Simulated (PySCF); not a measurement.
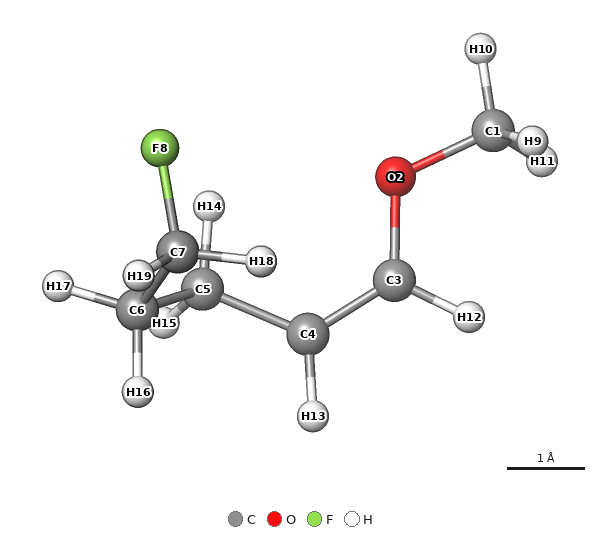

**Figure 1.** The input geometry (ball-and-stick view, seen at a tilt; atoms are numbered from 1 in the order of the input).

## NMR shielding calculation, with input and output: C6H11FO

C6H11FO, computed with GIAO B97-2/pcSseg-1 NMR shielding, non-relativistic, IEF-PCM dichloromethane (PySCF 2.14.0).

The geometry comes from this level: GFN2-xTB. Figures and captions count atoms from 1; the log counts them from 0 in places.

Input file
```
{"job": {"xc": "B97-2", "basis": "pcSseg-1", "solvent": "dichloromethane", "kind": "nmr", "pop": false}, "charge": 0, "multiplicity": 1}
C      3.019704     0.163852    -0.866822
O      1.780674    -0.294162    -0.389520
C      1.296726     0.349618     0.709214
C      0.118228     0.062674     1.247764
C     -0.820152    -0.977375     0.719400
C     -2.181392    -0.378623     0.348231
C     -2.080556     0.548415    -0.853712
F     -1.838016    -0.172031    -1.999522
H      2.971919     1.218889    -1.159056
H      3.252992    -0.440103    -1.741920
H      3.809507     0.036923    -0.117657
H      1.939773     1.115296     1.131453
H     -0.198482     0.611714     2.121367
H     -0.376996    -1.445169    -0.159287
H     -0.973745    -1.746412     1.481664
H     -2.580611     0.192210     1.188703
H     -2.882727    -1.180511     0.110666
H     -1.250024     1.252827    -0.743263
H     -3.016625     1.091218    -1.024527
```

The first line tells a small driver script what to run in PySCF; the rest is the geometry in Å.

Launched with:
```bash
OMP_NUM_THREADS=1 python <driver script> task.json out
```

What the program printed
```
coarse grid: 15512 points
cycle   1  E = -409.9660949322  dE =  8.526e-01  |g| = 6.893e-01  |ddm| = 3.698e+00
cycle   2  E = -409.9062847663  dE =  5.981e-02  |g| = 9.283e-01  |ddm| = 1.121e+00
cycle   3  E = -410.0514782617  dE = -1.452e-01  |g| = 8.566e-02  |ddm| = 6.701e-01
cycle   4  E = -410.0526390696  dE = -1.161e-03  |g| = 3.861e-02  |ddm| = 8.003e-02
cycle   5  E = -410.0529360023  dE = -2.969e-04  |g| = 1.268e-02  |ddm| = 3.688e-02
cycle   6  E = -410.0529693304  dE = -3.333e-05  |g| = 3.992e-03  |ddm| = 1.242e-02
cycle   7  E = -410.0529731341  dE = -3.804e-06  |g| = 4.827e-04  |ddm| = 3.342e-03
final grid: 149152 points
cycle   8  E = -410.1100639447  dE = -7.755e-05  |g| = 7.926e-03  |ddm| = 3.626e-02
cycle   9  E = -410.1100548030  dE =  9.142e-06  |g| = 1.104e-02  |ddm| = 1.034e-02
cycle  10  E = -410.1100728150  dE = -1.801e-05  |g| = 7.751e-04  |ddm| = 6.508e-03
cycle  11  E = -410.1100729150  dE = -1.000e-07  |g| = 3.733e-04  |ddm| = 8.647e-04
cycle  12  E = -410.1100729398  dE = -2.479e-08  |g| = 1.045e-04  |ddm| = 3.031e-04
cycle  13  E = -410.1100729425  dE = -2.625e-09  |g| = 2.038e-05  |ddm| = 9.327e-05
cycle  14  E = -410.1100729425  dE = -8.947e-11  |g| = 5.637e-06  |ddm| = 1.803e-05
```

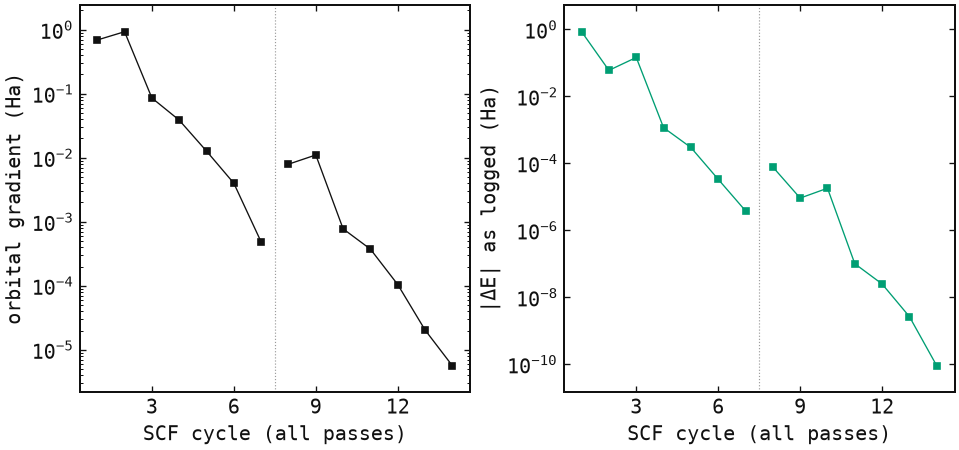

**Figure 2.** Convergence of the self-consistent field: orbital gradient and size of the energy change against the SCF cycle. The dotted line marks the change from a coarse to the final integration grid. The first 7 cycles use a coarse grid, the final grid takes over at cycle 8, and the field converges after 14 cycles in all.

```
converged SCF energy = -410.1100729425

GIAO shielding tensors (ppm)
atom      isotropic    diamagn.    paramagn.     s11        s22        s33       span
  0 C      126.390     241.714    -115.324     95.209    100.381    183.580     88.372
  1 O      244.872     402.600    -157.728    136.635    292.479    305.502    168.867
  2 C       32.595     253.573    -220.978    -62.579     68.914     91.450    154.028
  3 C       77.721     258.422    -180.701    -17.757    102.222    148.697    166.454
  4 C      163.272     248.362     -85.090    141.735    170.130    177.950     36.215
  5 C      152.235     249.831     -97.596    145.293    151.548    159.864     14.571
  6 C      102.834     242.345    -139.511     65.237     83.183    160.082     94.845
  7 F      429.012     476.038     -47.026    384.742    437.158    465.137     80.395
  8 H       27.963      28.518      -0.555     24.233     25.938     33.718      9.485
  9 H       27.800      27.976      -0.177     23.967     25.807     33.624      9.657
 10 H       27.937      26.813       1.124     24.264     25.616     33.932      9.669
 11 H       25.295      32.024      -6.729     22.890     24.970     28.025      5.135
 12 H       27.396      33.315      -5.919     24.908     27.578     29.702      4.794
 13 H       28.949      33.235      -4.286     25.227     29.066     32.555      7.327
 14 H       29.844      30.475      -0.631     24.248     28.285     37.000     12.752
 15 H       30.558      30.640      -0.082     26.104     29.067     36.503     10.400
 16 H       29.777      29.299       0.479     25.933     27.689     35.710      9.777
 17 H       26.938      30.938      -4.001     23.890     27.364     29.558      5.669
 18 H       26.987      27.489      -0.502     22.219     27.081     31.660      9.441
```

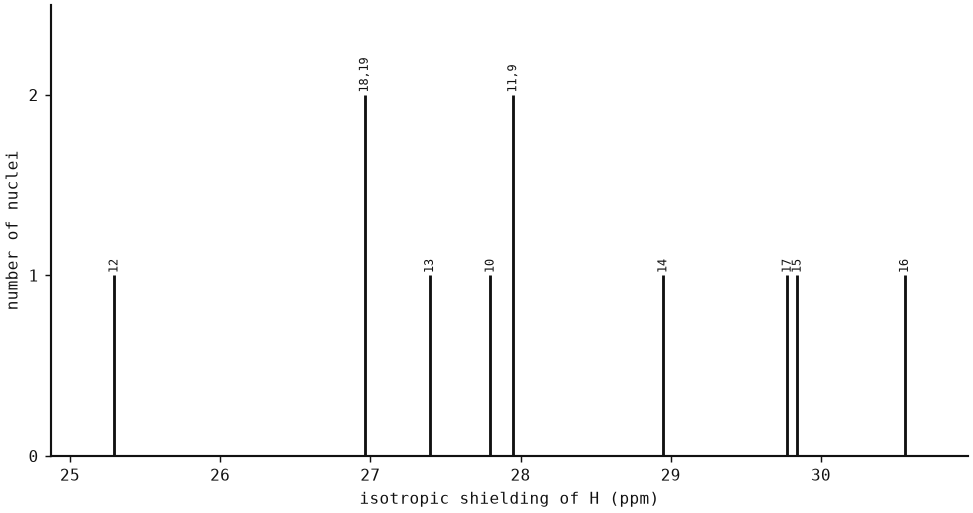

**Figure 3.** Isotropic shieldings of the hydrogen nuclei in this fixed geometry, labelled by atom number; shielding grows to the right, so chemical shift grows to the left. The least shielded is H12 (25.3 ppm), the most shielded H16 (30.6 ppm).

Key numbers

- outcome: converged
- total energy: −410.110073 hartree
- HOMO: −6.08 eV
- LUMO: 0.80 eV
- dipole moment: 2.97 D
- isotropic shielding, C: 32.6 to 163.3 ppm
- isotropic shielding, O: 244.9 ppm
- isotropic shielding, F: 429.0 ppm
- isotropic shielding, H: 25.3 to 30.6 ppm
- hardware: 1 CPU thread, shared host
- wall time: 25 s
- peak memory: 1.1 GiB

Hardware: one thread of Intel Xeon Platinum 8581C. The machine was shared with other jobs.
